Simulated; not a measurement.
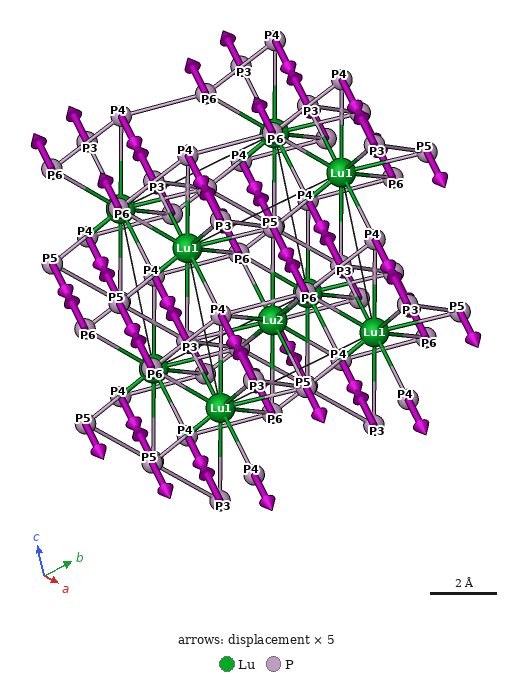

This is a relaxation of a crystal of LuP2 (a generated structure, set up in Fddd). The starting structure is drawn; purple arrows show the displacements (the part carried along by the change of the cell is left out), magnified 5 times.

A ball-and-stick model of the cell of the calculation, seen slightly off an axis.

Theory: DFT, PAW plane waves, r2SCAN.

The input:
```yaml
crystal:
  lattice:
    - [-4.447027, 2.581836, 0.0]
    - [0.0, 2.581836, 4.599833]
    - [4.447027, 2.581836, 0.0]
  atoms:
    - { symbol: Lu, position: [0.0, 0.0, 0.0] }
    - { symbol: Lu, position: [0.75, 0.5, 0.25] }
    - { symbol: P, position: [0.66328, 0.0, 0.33672] }
    - { symbol: P, position: [0.33672, 0.0, 0.66328] }
    - { symbol: P, position: [0.08672, 0.5, 0.91328] }
    - { symbol: P, position: [0.41328, 0.5, 0.58672] }
  symmetry: { tolerance: 0.0003 }
kpoints:
  mp_grid: { grid: [5, 5, 5], shift: [0, 0, 0] }
magnetization:
  spin_polarized: false
scf:
  occupations: { method: cold, width: 0.025 }
hamiltonian:
  pseudopotentials: { kind: paw }
  xc: r2scan
basis:
  ecutwfc: 500
output:
  forces: true
  stress: true
  eigenvalues: true
relax:
  max_steps: 40
  cell: {}
```

Command:
```bash
dft run input.yaml --threads 1 --pin off --max-ram 2560MiB --backend cpu --events-out ev --progress --plain --runs-dir out
```

Question: Which element moves most?

Answer: Phosphorus: up to 0.32 Å, against 0.00 Å for lutetium.

Question: What did the optimiser do to the structure, and how much energy did it gain?

Answer: The largest moves relative to the cell, 0.32 Å, are those of P3, P4, P5 and P6. P5 goes along [1 0 −1]. Lu stays in place. The drawn cell changes as follows: a = c 5.142 → 5.310 Å (+3.3 %), b 5.275 → 5.049 Å (−4.3 %), α 75.8° → 75.5°, β 119.7° → 121.6°, γ 75.8° → 75.5°; the volume changes by −1.4 %. Near-neighbour distances that change, for instance: P3–P4 2.904 → 2.378 Å, Lu1–P3 2.995 → 3.446 Å, P3–P5 2.724 → 2.525 Å, Lu1–P3 (another image) 2.962 → 2.851 Å. Bond angles that change, for instance: Lu2–P4–Lu2 147.4° → 131.8°, Lu1–P4–Lu1 121.3° → 130.7°, Lu1–P4–Lu2 73.7° → 65.9°. The space group stays Fddd (No. 70). The energy falls by 161 meV per atom in 8 accepted moves (10 points after the start). The largest force component goes from 0.72 to 0.0015 eV/Å. Pressure: −1.71 GPa at the start and 0.00 GPa at the end. The line search rejected the trial step at point 7 of the run, counted from 0. At 1 point the geometry stayed and the basis and grid were re-selected for the new cell (energy shift of less than 0.05 meV per atom at most each time). The run took 3.9 min on 1 thread of Arm Neoverse V1, with other jobs on the host, peak memory 0.72 GiB.
